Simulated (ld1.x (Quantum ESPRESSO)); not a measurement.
Pseudopotential generation for Pb

Lead (Pb, Z = 82), core [Xe] 4f14 5d10, reference valence 6s2 6p2, valence charge 4. Level asked for: RRKJ potential, PBEsol, fully relativistic, made with ld1.x (Quantum ESPRESSO) 7.5.

### Input
```
 &input
   title='Pb', zed=82., rel=2, dft='PBESOL', iswitch=3,
   config='[Xe] 4f14 5d10 6s2 6p2', rel_dist='average',
   nld=3, rlderiv=2.30, eminld=-3.0, emaxld=5.0, deld=0.02
 /
 &inputp
   pseudotype=2, tm=.false., rho0=0.01, lloc=0,
   nlcc=.true., new_core_ps=.true., rcore=1.15,
   file_pseudopw='Pb.UPF', file_wfcaegen='ae.wfc', file_wfcncgen='nc.wfc', file_beta='beta', file_chi='chi'
 /
2
6P  2  1   2.00   0.00  2.10  2.10  0.0
6S  1  0   2.00   0.00  2.00  2.00  0.0
 &test
   configts(1)='6s2 6p2'
 /
```

Command:
```bash
ld1.x < Pb.in > Pb.out
```

### Log
```
     Program LD1 v.7.5
     --------------------------- All-electron run ----------------------------

     Pb
     dirac relativistic calculation

     atomic number is 82.00
     dft =PBESOL   lsd =0 sic =0 latt =0  beta=0.20 tr2=1.0E-14
     Exchange-correlation= PBESOL
                           (   1   4  10   8   0   0   0)
     mesh =1281 r(mesh) =  98.81810 a.u. xmin = -7.00 dx = 0.01250
     1 Ry =  13.60569312 eV, c = 137.03599908

     n l j   nl                  e(Ry)          e(Ha)          e(eV)
     Spin orbit split results
     1 0 0.5 1S 1( 2.00)     -6464.3031     -3232.1516    -87951.3248
     2 0 0.5 2S 1( 2.00)     -1155.2042      -577.6021    -15717.3541
     2 1 0.5 2P 1( 2.00)     -1109.3228      -554.6614    -15093.1053
     2 1 1.5 2P 1( 4.00)      -948.4508      -474.2254    -12904.3311
     3 0 0.5 3S 1( 2.00)      -277.2514      -138.6257     -3772.1979
     3 1 0.5 3P 1( 2.00)      -256.5666      -128.2833     -3490.7670
     3 1 1.5 3P 1( 4.00)      -220.6762      -110.3381     -3002.4524
     4 0 0.5 4S 1( 2.00)       -62.7345       -31.3672      -853.5458
     4 1 0.5 4P 1( 2.00)       -53.7893       -26.8947      -731.8413
     4 1 1.5 4P 1( 4.00)       -44.9968       -22.4984      -612.2124
     3 2 1.5 3D 1( 4.00)      -186.7056       -93.3528     -2540.2596
     3 2 2.5 3D 1( 6.00)      -179.0676       -89.5338     -2436.3393
     5 0 0.5 5S 1( 2.00)       -10.5620        -5.2810      -143.7028
     5 1 0.5 5P 1( 2.00)        -7.5080        -3.7540      -102.1513
     5 1 1.5 5P 1( 4.00)        -5.8594        -2.9297       -79.7210
     4 2 1.5 4D 1( 4.00)       -30.4362       -15.2181      -414.1059
     4 2 2.5 4D 1( 6.00)       -28.7956       -14.3978      -391.7835
     4 3 2.5 4F 1( 6.00)        -9.9401        -4.9700      -135.2413
     4 3 3.5 4F 1( 8.00)        -9.5702        -4.7851      -130.2095
     5 2 1.5 5D 1( 4.00)        -1.6634        -0.8317       -22.6321
     5 2 2.5 5D 1( 6.00)        -1.4732        -0.7366       -20.0434
     6 0 0.5 6S 1( 2.00)        -0.8850        -0.4425       -12.0404
     6 1 0.5 6P 1( 0.67)        -0.3392        -0.1696        -4.6154
     6 1 1.5 6P 1( 1.33)        -0.2300        -0.1150        -3.1288
     Averaged results
     1 0     1S 1( 2.00)     -6464.3031     -3232.1516    -87951.3248
     2 0     2S 1( 2.00)     -1155.2042      -577.6021    -15717.3541
     2 1     2P 1( 6.00)     -1002.0748      -501.0374    -13633.9225
     3 0     3S 1( 2.00)      -277.2514      -138.6257     -3772.1979
     3 1     3P 1( 6.00)      -232.6397      -116.3198     -3165.2239
     4 0     4S 1( 2.00)       -62.7345       -31.3672      -853.5458
     4 1     4P 1( 6.00)       -47.9276       -23.9638      -652.0887
     3 2     3D 1(10.00)      -182.1228       -91.0614     -2477.9074
     5 0     5S 1( 2.00)       -10.5620        -5.2810      -143.7028
     5 1     5P 1( 6.00)        -6.4089        -3.2045       -87.1977
     4 2     4D 1(10.00)       -29.4518       -14.7259      -400.7124
     4 3     4F 1(14.00)        -9.7287        -4.8644      -132.3660
     5 2     5D 1(10.00)        -1.5493        -0.7746       -21.0788
     6 0     6S 1( 2.00)        -0.8850        -0.4425       -12.0404
     6 1     6P 1( 2.00)        -0.2664        -0.1332        -3.6244

     final scf error:  4.1E-15 reached in  28 iterations

     Etot =  -41845.894236 Ry,  -20922.947118 Ha, -569342.395430 eV

     Ekin =   48724.684369 Ry,   24362.342184 Ha,  662933.103037 eV
     Encl = -105947.301888 Ry,  -52973.650944 Ha,-1441486.476704 eV
     Eh   =   16145.836677 Ry,    8072.918338 Ha,  219675.299038 eV
     Exc  =    -769.113393 Ry,    -384.556696 Ha,  -10464.320802 eV

     normalization and overlap integrals

     s(1S/1S) =  1.000000  <r> =   0.0160  <r2> =    0.0004  r(max) =   0.0099
     s(2S/2S) =  1.000000  <r> =   0.0669  <r2> =    0.0054  r(max) =   0.0575
     s(2P/2P) =  1.000000  <r> =   0.0549  <r2> =    0.0038  r(max) =   0.0426
     s(2P/2P) =  1.000000  <r> =   0.0638  <r2> =    0.0050  r(max) =   0.0495
     s(3S/3S) =  1.000000  <r> =   0.1740  <r2> =    0.0348  r(max) =   0.1622
     s(3P/3P) =  1.000000  <r> =   0.1645  <r2> =    0.0316  r(max) =   0.1504
     s(3P/3P) =  1.000000  <r> =   0.1807  <r2> =    0.0379  r(max) =   0.1663
     s(4S/4S) =  1.000000  <r> =   0.3842  <r2> =    0.1668  r(max) =   0.3609
     s(4P/4P) =  1.000000  <r> =   0.3854  <r2> =    0.1692  r(max) =   0.3609
     s(4P/4P) =  1.000000  <r> =   0.4200  <r2> =    0.2005  r(max) =   0.3939
     s(3D/3D) =  1.000000  <r> =   0.1570  <r2> =    0.0289  r(max) =   0.1295
     s(3D/3D) =  1.000000  <r> =   0.1619  <r2> =    0.0306  r(max) =   0.1328
     s(5S/5S) =  1.000000  <r> =   0.8540  <r2> =    0.8175  r(max) =   0.7932
     s(5P/5P) =  1.000000  <r> =   0.9125  <r2> =    0.9394  r(max) =   0.8235
     s(5P/5P) =  1.000000  <r> =   1.0048  <r2> =    1.1399  r(max) =   0.9101
     s(4D/4D) =  1.000000  <r> =   0.4247  <r2> =    0.2084  r(max) =   0.3842
     s(4D/4D) =  1.000000  <r> =   0.4358  <r2> =    0.2192  r(max) =   0.3939
     s(4F/4F) =  1.000000  <r> =   0.4509  <r2> =    0.2435  r(max) =   0.3476
     s(4F/4F) =  1.000000  <r> =   0.4572  <r2> =    0.2504  r(max) =   0.3520
     s(5D/5D) =  1.000000  <r> =   1.2786  <r2> =    1.9047  r(max) =   1.0574
     s(5D/5D) =  1.000000  <r> =   1.3283  <r2> =    2.0607  r(max) =   1.0841
     s(6S/6S) =  1.000000  <r> =   2.3114  <r2> =    6.0737  r(max) =   1.9754
     s(6P/6P) =  1.000000  <r> =   3.0055  <r2> =   10.5210  r(max) =   2.3828
     s(6P/6P) =  1.000000  <r> =   3.5093  <r2> =   14.4230  r(max) =   2.7684

     ------------------------ End of All-electron run ------------------------

     --------------------- Generating NC pseudopotential ---------------------

      Generating local pot.: lloc=0, matching radius rcloc =   2.0000

      Computing core charge for nlcc:

       r > 1.15 : true rho core
      Core charge pseudized with two Bessel functions
      Integrated core pseudo-charge :  27.50

     Fully relativistic calculation: |psi|^2

     Wfc 6P LC norm =  0.99994367 SC norm =  0.00005606 missing  0.00000026

     Wfc 6P LC norm =  0.99995988 SC norm =  0.00003460 missing  0.00000552

      Wfc   6P  rcut= 2.103  Estimated cut-off energy=       38.78 Ry
     l=   1 Node at 0.36087659
      This function has    1 nodes for 0 < r <    2.103

 %%%%%%%%%%%%%%%%%%%%%%%%%%%%%%%%%%%%%%%%%%%%%%%%%%%%%%%%%%%%%%%%%%%%%%%%%%%%%%
     Error in routine compute_phi (1):
     phi has nodes before r_c
 %%%%%%%%%%%%%%%%%%%%%%%%%%%%%%%%%%%%%%%%%%%%%%%%%%%%%%%%%%%%%%%%%%%%%%%%%%%%%%

     stopping ...
```

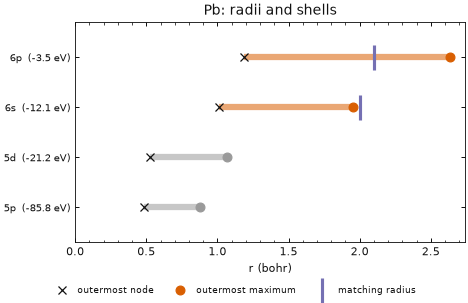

**Figure 1.** Outer shells of the all-electron reference atom: each bar runs from the outermost node (or the nucleus) to the outermost maximum of u(r); the tick is the radius chosen for the pseudo-wave. Shells without a tick have no pseudo-wave of their own. Levels, nodes and maxima are from ld1.x, scalar-relativistic.

- Radii against the shells: 6s: 2.00 bohr, outside the maximum; 6p: 2.10 bohr, between node and maximum.

### What the run reported

- outcome: ended with an error
- hardware: 1 CPU thread, shared host
- wall time: 0.73 s

### Diagnosis

The generator stopped with the message “compute_phi: phi has nodes before r_c”. In words: the RRKJ expansion in Bessel functions gave a pseudo-wave with a node inside its radius.
